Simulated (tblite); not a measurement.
## Frequency calculation, with input and output: C7H9AlO

- system: C7H9AlO
- method: GFN2-xTB harmonic vibrations, gas phase (tblite 0.8.0)

It belongs to a series of runs on one base structure; here: H on Al replaced by 2-furyl.

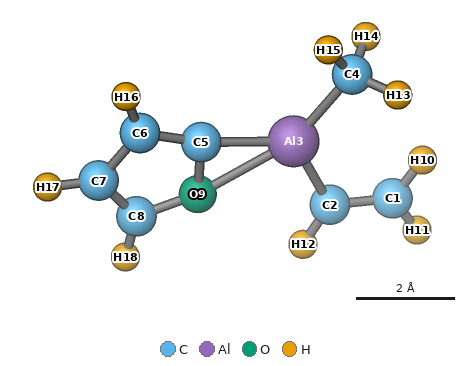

Fig. 1: The structure as given in the input (ball-and-stick view, seen at a tilt; atoms are numbered from 1 in the order of the input). Sticks mark near contacts. Bond lengths as drawn: Al–C 1.97 to 1.99 Å, Al–O 2.27 Å, C–C 1.33 to 1.41 Å, C–H 1.07 to 1.09 Å and C–O 1.34 to 1.38 Å.

Summary:

| quantity | value |
| --- | --- |
| outcome | converged |
| total energy | −669.8576 eV |
| zero-point energy | 82.9730 kcal/mol |
| hardware | 1 CPU thread, shared host |
| wall time | 0.77 s |
| peak memory | 0.18 GiB |

Input:
```
{"job": {"kind": "ir", "xc": "GFN2-xTB", "basis": "xTB"}, "charge": 0, "multiplicity": 1}
C     -3.011153     1.076847    -0.536799
C     -1.743740     1.186598    -0.136305
Al    -0.595535    -0.439825    -0.238364
C     -1.397508    -2.153901    -0.852431
C      1.313352    -0.415582     0.241267
C      2.637935    -0.641554     0.511670
C      3.201212     0.583279     0.940146
C      2.194704     1.498696     0.910573
O      1.062043     0.921278     0.496100
H     -3.402944     0.137262    -0.902680
H     -3.716829     1.898740    -0.523128
H     -1.423300     2.168013     0.218869
H     -2.338180    -2.388144    -0.348198
H     -1.617134    -2.159759    -1.923134
H     -0.716249    -2.990798    -0.667214
H      3.154131    -1.576613     0.415130
H      4.218831     0.756786     1.229919
H      2.171606     2.544996     1.152922
```

The first line tells a small driver script what to run in tblite; the rest is the geometry in Å.

Launched with:
```bash
OMP_NUM_THREADS=1 python <driver script> task.json out
```

What the program printed:
```
mode    cm-1     km/mol
  1     -35.9      0.57
  2      51.5      0.09
  3      69.5      7.09
  4      80.3      0.39
  5     103.2      0.53
  6     115.3      3.32
  7     131.9      3.45
  8     209.4      1.25
  9     225.9      7.93
 10     387.9     10.10
 11     398.5     31.19
 12     539.5     14.28
 13     549.6     60.10
 14     580.8      3.57
 15     610.1      3.72
 16     617.2    290.49
 17     669.2    154.97
 18     760.7      8.26
 19     821.9      7.50
 20     852.2      0.00
 21     852.7      0.30
 22     876.0      7.27
 23     922.1     12.17
 24     969.7     22.59
 25     990.1     60.05
 26    1038.3     12.92
 27    1059.1      0.52
 28    1097.8     13.99
 29    1129.7      2.86
 30    1208.2     17.83
 31    1242.4     11.54
 32    1299.8      1.24
 33    1348.4      1.67
 34    1402.2      0.13
 35    1426.8     13.59
 36    1455.0      2.13
 37    1467.3      0.45
 38    1555.9     21.30
 39    1611.1     10.69
 40    2930.0     38.62
 41    2932.4     53.80
 42    2947.1     32.12
 43    2957.9     35.42
 44    3025.8     79.54
 45    3048.5     42.88
 46    3140.2     12.14
 47    3160.8     28.63
 48    3170.5     40.68
```

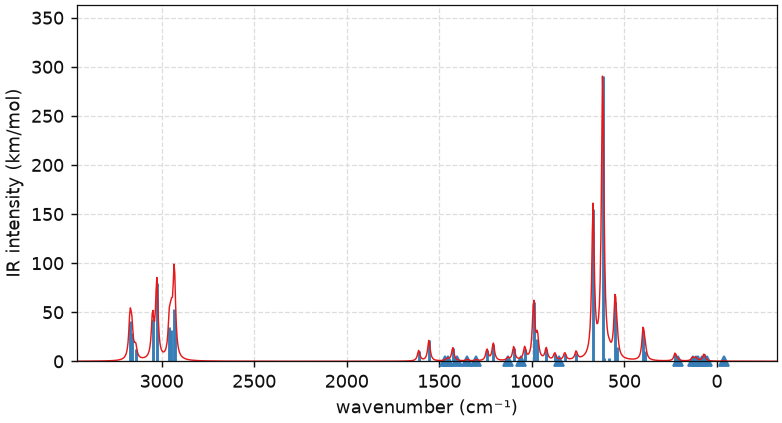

Fig. 2: Harmonic infrared spectrum, unscaled: sticks (degenerate modes added up, dark ones marked on the axis) with a Lorentzian envelope of 16 cm⁻¹ full width, scaled to the tallest stick; imaginary modes are drawn at negative wavenumbers. 48 modes from 36i to 3170 cm⁻¹, 1 imaginary beyond 8i (36i cm⁻¹): not a clean minimum; so soft a mode can be a shallow saddle, an incomplete relaxation or noise of the force constants. The strongest line is at 617 cm⁻¹ (290 km/mol).

Hardware: one thread of Arm Neoverse V1. The machine was shared with other jobs.
